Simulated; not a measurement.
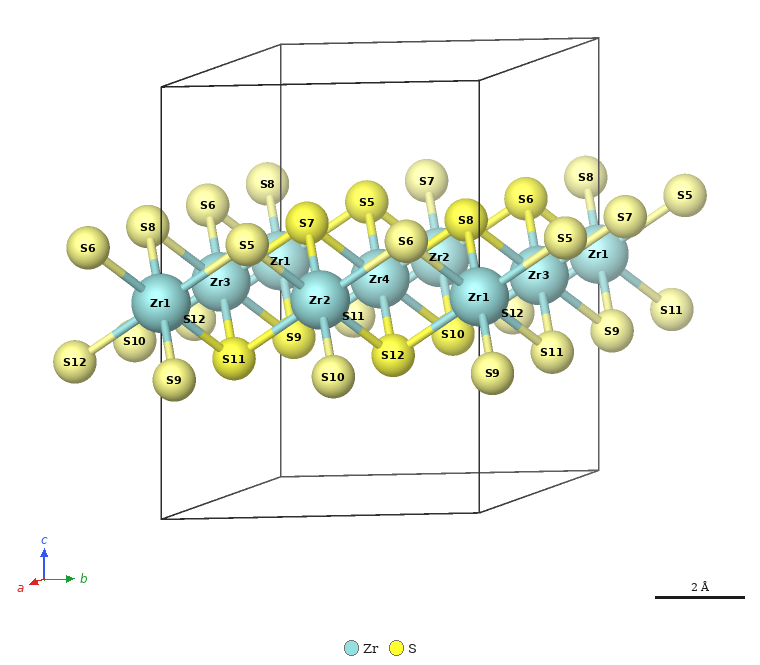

Figure 1. The input geometry (ball-and-stick view of the cell of the calculation, with the vacuum cut short, seen slightly off an axis; neighbours outside the cell are drawn fainter; atoms are numbered from 1 in the order of the input). An atom can appear more than once, as a periodic image. Near neighbours in the periodic cell (some may lie outside the picture): Zr has 6 S at 2.56 Å; S has 3 Zr at 2.56 Å.

## Run report: ZrS2, single-point calculation

The run: single-point calculation of ZrS2 (slab, 12 atoms in the cell). Method and program: DFT, PBE, dispersion d3bj, plane waves, PAW, PAW set soft_1, no spin polarisation.

Figures and captions count atoms from 1; the log counts them from 0 in places.

Input file
```yaml
crystal:
  lattice:
    - [7.2984877932, 0.0, 0.0]
    - [-3.6492438966, 6.3206758381, 0.0]
    - [0.0, 0.0, 18.4173087312]
  atoms:
    - { symbol: Zr, position: [0.0, 0.0, 0.2963871891] }
    - { symbol: Zr, position: [0.0, 0.5, 0.2963871891] }
    - { symbol: Zr, position: [0.5, 0.0, 0.2963871891] }
    - { symbol: Zr, position: [0.5, 0.5, 0.2963871891] }
    - { symbol: S, position: [0.1666666667, 0.3333333333, 0.3755873799] }
    - { symbol: S, position: [0.1666666667, 0.8333333333, 0.3755873799] }
    - { symbol: S, position: [0.6666666667, 0.3333333333, 0.3755873799] }
    - { symbol: S, position: [0.6666666667, 0.8333333333, 0.3755873799] }
    - { symbol: S, position: [0.3333333333, 0.1666666667, 0.2171869983] }
    - { symbol: S, position: [0.3333333333, 0.6666666667, 0.2171869983] }
    - { symbol: S, position: [0.8333333333, 0.1666666667, 0.2171869983] }
    - { symbol: S, position: [0.8333333333, 0.6666666667, 0.2171869983] }
kpoints:
  mp_grid: { grid: [6, 6, 1] }
hamiltonian:
  xc: pbe
  pseudopotentials: { kind: paw, paw: { folder: soft_1 } }
  dispersion: d3bj
scf:
  occupations: { method: gaussian, width: 0.05 }
output:
  forces: true
  eigenvalues: true
efield:
  axis: 3
  dipole_correction: true
  ramp_width: 0.04
accuracy: high
```

Launched with:
```bash
dft run input.yaml --threads 4 --pin off --max-ram 12288MiB --backend cpu --events-out ev --progress --plain --runs-dir out
```

What the program printed
```
Engine: dft, x86_64-unknown-linux-gnu
Pseudopotentials: kind: paw
Pseudopotential: Zr, paw, valence charge 12, recommended cutoff 420 eV (normal), [file]
Pseudopotential: S, paw, valence charge 6, recommended cutoff 420 eV (normal), [file]
Functional definition: PBE
  parameter kappa = 0.804
  parameter beta = 0.06672455060314922
  exchange = pbe_x(kappa = kappa, mu = beta*pi^2/3)
  correlation = pbe_c(beta = beta)
Crystal: 12 atoms, lattice volume = 849.616 Å³
Basis set: ecut = 420 eV, 16657 PW (Γ), exchange–correlation on 120×120×288 points (8 copies of the dense FFT grid, shifted against one another)
Bands: 60, of which v1, the nominal top of the filled ones, is band 48 counted from 1 (47 counted from 0)
Symmetry: 24 space group operations
k-points: 7 of 36 (time reversal used)
Non-local potential: Zr, projectors of the file, l = 0: 3, l = 1: 2, l = 2: 2, l = 3: 1
Non-local potential: S, projectors of the file, l = 0: 2, l = 1: 2, l = 2: 1
PAW form: soft (Blöchl's): semilocal exchange-correlation on the pseudo side does not see the compensation charge
PAW one-centre angular grid: Zr, 590 points (default); XC on 64 Gauss nodes
PAW one-centre angular grid: S, 110 points (default); XC on 64 Gauss nodes
Initial density: superposition of atomic densities (neutral atoms: chi_scale 0, normalization atom)
Initial wavefunctions: pseudopotential atomic-orbital guess
Functional: x = pbe(κ = 0.804, μ = 0.2195149727645171), c = pbe(β = 0.06672455060314922)
SCF iter   1: F=—  HF=-23976.937207 eV  |F-HF|=—  |Δ(HF+E_count)|=         —  Δρ=2.88e-2  dr2=1.13e1  ethr=3.10e-3  p=0.000 e·Å  D=2.57e-8 V/Å  ΔV_dip=-0.00 eV  dr2_dipole=5.70e-11  V_vac-E_F(+/−)=7.16/7.16 eV  ⟨swp⟩=9.4  Hψ=2199  notcnv=0  defer=1
efield: sawtooth ramp at fractional position 0.7764 (placed from the atoms, in the widest stretch of the axis that holds none; the zero of the levels goes with the place), width 0.0400; the density the first Hamiltonian is built on has a dipole p = 0.000 e·Å; the dipole correction subtracts the counter field D = 2.57e-8 V/Å, which shifts the + side's vacuum level by -0.00 eV against the − side's; the planar-averaged density in the ramp window peaks in size at 6.9e-8 e/Å³
preconditioner: auto → Resta (q_TF=auto, 1.897 Å⁻¹)  ε∞=2.6  [insulator: Δε(μ)=1.992 eV  Ē_g=8.000 eV  σ=0.050 eV  W_gap=1.00  n_scr=94 (ndim 8)  ℏωp=10.2 eV  f_vac=0.634  D(μ)=0.00/eV (n_scr^D=0)  ε∞_Penn≈2.6  vacuum switching on, ρ_ref=4.6e-3 e/Å³]
SCF iter   2: F=—  HF=-23973.801534 eV  |F-HF|=—  |Δ(HF+E_count)|=    3.14e0  Δρ=1.10e-2  dr2=1.54e0  ethr=3.10e-3  p=-0.000 e·Å  D=-6.40e-6 V/Å  ΔV_dip=0.00 eV  dr2_dipole=2.52e-9  V_vac-E_F(+/−)=6.63/6.63 eV  ⟨swp⟩=3.1  Hψ=894  notcnv=0  defer=48
SCF iter   3: F=—  HF=-23973.619277 eV  |F-HF|=—  |Δ(HF+E_count)|=   1.82e-1  Δρ=5.88e-3  dr2=3.11e-1  ethr=1.60e-3  p=0.000 e·Å  D=3.34e-6 V/Å  ΔV_dip=-0.00 eV  dr2_dipole=6.58e-9  V_vac-E_F(+/−)=6.14/6.14 eV  ⟨swp⟩=3.0  Hψ=600  notcnv=0  defer=48
SCF iter   4: F=—  HF=-23973.600964 eV  |F-HF|=—  |Δ(HF+E_count)|=   1.83e-2  Δρ=2.18e-3  dr2=3.27e-2  ethr=3.24e-4  p=-0.000 e·Å  D=-9.26e-6 V/Å  ΔV_dip=0.00 eV  dr2_dipole=1.32e-8  V_vac-E_F(+/−)=6.00/6.00 eV  ⟨swp⟩=3.1  Hψ=679  notcnv=0  defer=48
SCF iter   5: F=—  HF=-23973.604221 eV  |F-HF|=—  |Δ(HF+E_count)|=   3.26e-3  Δρ=2.70e-4  dr2=1.13e-3  ethr=3.41e-5  p=0.000 e·Å  D=2.44e-5 V/Å  ΔV_dip=-0.00 eV  dr2_dipole=1.48e-7  V_vac-E_F(+/−)=5.88/5.88 eV  ⟨swp⟩=2.0  Hψ=543  notcnv=0  defer=48
SCF iter   6: F=—  HF=-23973.604331 eV  |F-HF|=—  |Δ(HF+E_count)|=   1.10e-4  Δρ=7.71e-5  dr2=9.11e-5  ethr=1.18e-6  p=-0.000 e·Å  D=-9.56e-5 V/Å  ΔV_dip=0.00 eV  dr2_dipole=2.21e-6  V_vac-E_F(+/−)=5.86/5.86 eV  ⟨swp⟩=2.9  Hψ=837  notcnv=0  defer=48
SCF iter   7: F=—  HF=-23973.603988 eV  |F-HF|=—  |Δ(HF+E_count)|=   3.43e-4  Δρ=4.13e-5  dr2=7.12e-5  ethr=9.49e-8  p=0.001 e·Å  D=2.51e-4 V/Å  ΔV_dip=-0.00 eV  dr2_dipole=1.50e-5  V_vac-E_F(+/−)=5.85/5.86 eV  ⟨swp⟩=2.0  Hψ=558  notcnv=0  defer=48
SCF iter   8: F=—  HF=-23973.603978 eV  |F-HF|=—  |Δ(HF+E_count)|=   1.01e-5  Δρ=1.71e-5  dr2=5.12e-6  ethr=7.42e-8  p=0.000 e·Å  D=2.83e-6 V/Å  ΔV_dip=-0.00 eV  dr2_dipole=9.82e-9  V_vac-E_F(+/−)=5.85/5.85 eV  ⟨swp⟩=2.0  Hψ=514  notcnv=0  defer=48
SCF iter   9: F=—  HF=-23973.603977 eV  |F-HF|=—  |Δ(HF+E_count)|=   6.34e-7  Δρ=2.72e-6  dr2=1.35e-7  ethr=5.33e-9  p=-0.000 e·Å  D=-7.20e-6 V/Å  ΔV_dip=0.00 eV  dr2_dipole=8.35e-9  V_vac-E_F(+/−)=5.85/5.85 eV  ⟨swp⟩=2.0  Hψ=579  notcnv=0  defer=48
SCF iter  10: F=-23973.603977 eV  HF=-23973.603977 eV  |F-HF|=1.68e-9  |Δ(HF+E_count)|=   1.59e-8  Δρ=5.61e-7  dr2=3.67e-9  ethr=1.04e-10  p=-0.000 e·Å  D=-3.62e-7 V/Å  ΔV_dip=0.00 eV  dr2_dipole=1.39e-10  V_vac-E_F(+/−)=5.85/5.85 eV  ⟨swp⟩=15.0  Hψ=2265  notcnv=0
SCF 1 converged in 10 iterations: F = -23973.603977 eV  dr2 = 3.67e-9
  greatest PAW one-centre occupation: 0.997 electrons in one spin orbital (limit 2), on the Zr atom at site 3 (counted from 0), in its partial waves of l = 0
```

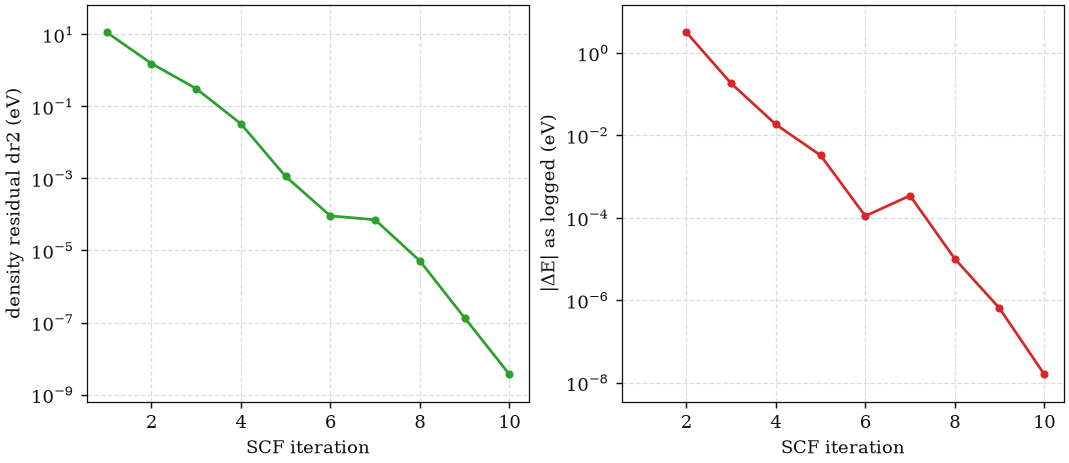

Figure 2. Convergence of the self-consistent field: density residual dr2 and size of the energy change against the SCF iteration. The residual falls at every step.

```
SCF converged after 10 iterations
Free energy (F): -23973.603977 eV
Harris-Foulkes:  -23973.603977 eV  (|F-HF|=1.68e-9)
Internal energy: -23973.603977 eV  (E = F + TS)
E sigma→0 (E₀):  -23973.603977 eV
Fermi energy:    -1.576071 eV
Dipole field:    D = 0.000007 V/Å  (p = 0.000034 e·Å, saw-weighted, corrected)
Work function:   Φ+ = 5.8519 eV   Φ− = 5.8521 eV
Levels:          The Fermi level and band energies are counted from a zero that moves with the ramp; work functions are not
--- Per-component energies (eV) ---
  E_band       = -1530.129215
  E_kinetic    = 2107.106601
  E_local      = -37574.333969  (includes V_loc(G=0)·N_el)
  E_nonlocal   = 566.193135
  E_hartree    = 17609.064938
  E_xc         = -1332.710331
  E_vxc        = -1395.615292  (∫ρ·V_xc dr)
  E_paw        = -16721.440599  (= ΣΔE_a)
  E_vpaw       = -451.609258  (= ΣTr[D̂ρ^β])
  E_aug_tail   = -0.000096  (compensation charges beyond the density's cutoff)
  E_efield     = 0.000000  (sawtooth field / dipole correction)
  E_vefield    = 0.000000  (∫n·V_field dr)
  E_ewald      = 11375.467932
  E_disp       = -2.951588  (pairwise vdW)
  E_smearing   = -0.000000  (= −TS)
  E_closure    = -0.000000  (closes the sum)
  Σ components = -23973.603977   (vs F -23973.603977, Δ=0.00e0)
--- Forces (eV/Å), atoms counted from 1 ---
  atom   1  Zr     0.00000000     0.00000000     0.00000302
  atom   2  Zr     0.00000000     0.00000000     0.00000302
  atom   3  Zr     0.00000000     0.00000000     0.00000302
  atom   4  Zr     0.00000000     0.00000000     0.00000302
  atom   5  S      0.00000000     0.00000000    -0.00191551
  atom   6  S      0.00000000     0.00000000    -0.00191551
  atom   7  S      0.00000000     0.00000000    -0.00191551
  atom   8  S      0.00000000     0.00000000    -0.00191551
  atom   9  S     -0.00000000    -0.00000000     0.00189930
  atom  10  S     -0.00000000    -0.00000000     0.00189930
  atom  11  S     -0.00000000    -0.00000000     0.00189930
  atom  12  S     -0.00000000    -0.00000000     0.00189930
  max |Σ_I F_I| component: 5.28e-5 eV/Å
--- Band table (eV; the first three rows and the last of 7) ---
  k-point 0: bands = ["-50.9858", "-50.9655", "-50.9655", "-50.9655", "-29.1671", "-29.1671", "-29.1671", "-29.0496", "-28.9874", "-28.9874", "-28.9874", "-28.9526", "-28.9526", "-28.9526", "-28.8928", "-28.8928", "-14.5717", "-13.7276", "-13.7276", "-13.7276", "-13.4166", "-13.1875", "-13.1875", "-13.1875", "-6.4001", "-6.4001", "-6.4001", "-5.8995", "-4.8896", "-4.8896", "-4.8896", "-4.7437", "-4.7437", "-4.5417", "-4.5417", "-4.5417", "-4.4123", "-4.4123", "-4.4123", "-3.3099", "-3.3099", "-3.3099", "-3.0537", "-3.0537", "-3.0537", "-3.0107", "-2.1286", "-2.1286", "-1.0226", "-1.0226", "-1.0226", "-0.4463", "-0.4463", "0.4456", "1.3098", "1.3098", "1.3098", "1.6345", "1.6345", "1.6345"]
  k-point 1: bands = ["-50.9845", "-50.9669", "-50.9655", "-50.9655", "-29.1567", "-29.1567", "-29.1494", "-29.0455", "-28.9915", "-28.9876", "-28.9876", "-28.9634", "-28.9634", "-28.9487", "-28.9117", "-28.8969", "-14.4995", "-13.7308", "-13.6940", "-13.6940", "-13.4269", "-13.2713", "-13.2261", "-13.2261", "-6.2735", "-6.2735", "-6.2144", "-5.8092", "-5.0479", "-5.0479", "-5.0431", "-4.9019", "-4.7007", "-4.5186", "-4.4733", "-4.4733", "-4.3428", "-4.3237", "-4.3237", "-3.3769", "-3.3769", "-3.2918", "-3.2918", "-3.2564", "-3.0722", "-2.8391", "-2.6006", "-2.3339", "-0.9716", "-0.7633", "-0.7633", "-0.3778", "-0.1959", "0.5464", "1.2359", "1.2359", "1.2378", "1.5478", "1.5478", "1.5504"]
  k-point 2: bands = ["-50.9808", "-50.9706", "-50.9655", "-50.9655", "-29.1313", "-29.1313", "-29.1005", "-29.0344", "-29.0028", "-28.9925", "-28.9925", "-28.9849", "-28.9849", "-28.9628", "-28.9378", "-28.9079", "-14.2988", "-13.7938", "-13.6016", "-13.6016", "-13.4536", "-13.4305", "-13.3282", "-13.3282", "-5.9439", "-5.9439", "-5.7703", "-5.5669", "-5.2449", "-5.2449", "-5.1686", "-5.1337", "-4.5960", "-4.5259", "-4.4803", "-4.4611", "-4.4611", "-4.1906", "-4.1906", "-3.9455", "-3.9455", "-3.5356", "-3.2640", "-3.2640", "-3.0840", "-2.9466", "-2.7020", "-2.5878", "-0.8403", "-0.4461", "-0.2471", "-0.2471", "0.2912", "0.8099", "0.9438", "0.9438", "1.0435", "1.3503", "1.4597", "1.4597"]
  k-point 6: bands = ["-50.9731", "-50.9731", "-50.9731", "-50.9629", "-29.0814", "-29.0814", "-29.0526", "-29.0526", "-29.0526", "-29.0118", "-29.0118", "-29.0118", "-28.9805", "-28.9435", "-28.9435", "-28.9435", "-13.8684", "-13.8684", "-13.8684", "-13.4993", "-13.4993", "-13.4993", "-13.3910", "-13.3910", "-5.3814", "-5.3814", "-5.3770", "-5.3770", "-5.3770", "-5.2390", "-5.1626", "-5.1626", "-5.1626", "-4.8181", "-4.8181", "-4.8181", "-4.0781", "-4.0781", "-4.0781", "-3.9698", "-3.9698", "-3.7126", "-3.6696", "-3.6696", "-3.6696", "-2.6434", "-2.6434", "-2.6434", "-0.0349", "-0.0349", "-0.0349", "0.2277", "0.2277", "0.2277", "0.3111", "1.0405", "1.0405", "1.4260", "1.4260", "1.4260"]
```

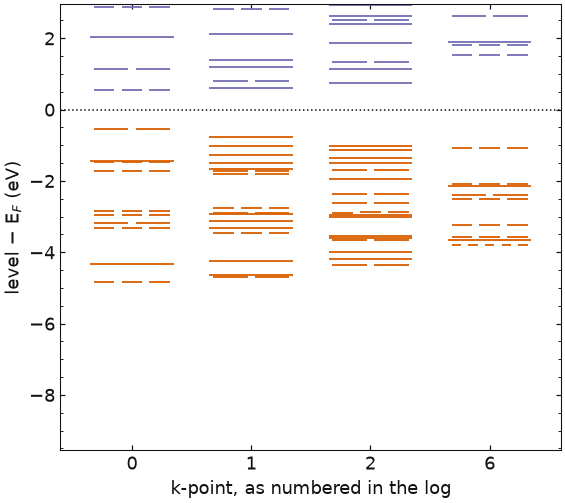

Figure 3. Kohn–Sham levels near the Fermi level (dotted) at the few k-points that the log prints; levels within 0.02 eV of each other stand side by side. Among these points the highest filled and lowest empty levels are 1.11 eV apart, which is the gap on the mesh.

Key numbers

```json
{"quantity": "outcome", "value": "converged"}
{"quantity": "electrons treated", "value": "96"}
{"quantity": "free energy", "value": "−23973.6040 eV"}
{"quantity": "Fermi energy", "value": "−1.576 eV"}
{"quantity": "gap on the k-point mesh", "value": "1.11 eV"}
{"quantity": "largest force (length of the vector)", "value": "0.002 eV/Å"}
{"quantity": "hardware", "value": "4 threads of Intel Xeon @ 2.90GHz (Ice Lake), 32 GiB of memory available, shared host"}
{"quantity": "wall time", "value": "11 s (CPU time 40 s)"}
{"quantity": "peak memory", "value": "1.6 GiB"}
```

Remarks

Settings chosen away from the usual ones: accuracy set to high; basis.ecutwfc removed.
